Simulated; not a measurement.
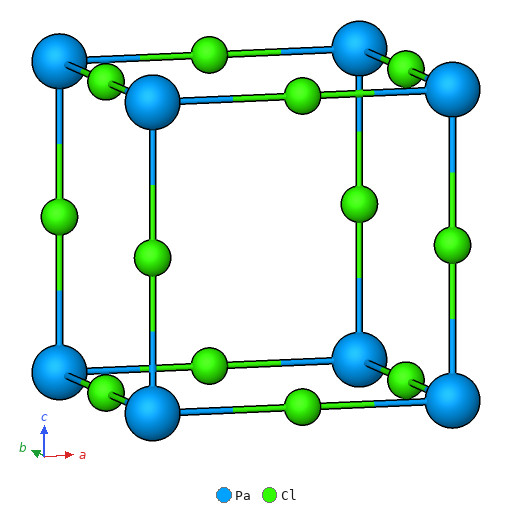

System: PaCl₃, space group Pm-3m (No. 221) (cell built by us, not taken from a database). The picture shows the conventional cell.

Starting cell:
```xyz
4
Lattice="5.3701 0.0000 0.0000 0.0000 5.3701 0.0000 0.0000 0.0000 5.3701" Properties=species:S:1:pos:R:3 pbc="T T T"
Pa    0.0000    0.0000    0.0000
Cl    2.6850    0.0000    0.0000
Cl    0.0000    0.0000    2.6850
Cl    0.0000    2.6850    0.0000
```

How it was computed, with an electronic-structure code: plane-wave density functional theory, PAW datasets, Gaussian smearing 0.05 eV: equation of state, the given cell scaled in volume with shape and atoms relaxed at each volume (as far as symmetry leaves them free); third-order Birch-Murnaghan fit. Level: PBEsol, collinear spin, no spin-orbit coupling. The state reached is ferromagnetic.

PAW set soft_2; wave cutoff 420 eV; k mesh 6×6×6; symmetry use detected.

V(given) is 38.72 Å³/atom.

Describe the result: the energy above the given cell against V/V(given). The V/V(given) takes the values 0.96, 0.98, 1.00, 1.02, 1.04.

A third-order Birch–Murnaghan fit gives V0 = 38.70 Å³/atom, B0 = 33.5 GPa and B′ = 5.2. The energy above the given cell is 6.89 meV/atom at V/V(given) 0.96 and 6.08 meV/atom at 1.04; the lowest computed point is at V/V(given) 1.00 (0.00 meV/atom), and no other minimum shows. The solid is metallic at every point.

| V/V(given) | energy above the given cell (meV/atom) |
| --- | --- |
| 0.96 | 6.89 |
| 0.98 | 1.61 |
| 1.00 | 0.00 |
| 1.02 | 1.61 |
| 1.04 | 6.08 |

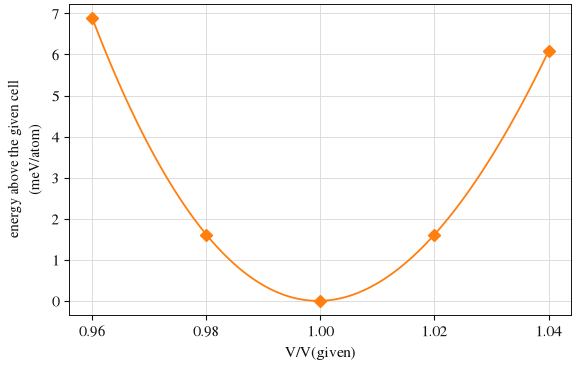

Caveats: not tested for a lower state; the potential is rough where the density is thin (voids or gaps).

Time and hardware: 5 of the runs behind this (inputs of 4 atoms) needed 8.1 to 20 s of wall time each (median 8.3 s), on 4 threads of Arm Neoverse N1. Launch command: `dft run input.yaml --threads 4 --pin off --max-ram 4096MiB --backend cpu --events-out ev --progress --plain --runs-dir out`. The hosts were shared, so the times are rough. The program was a development build.
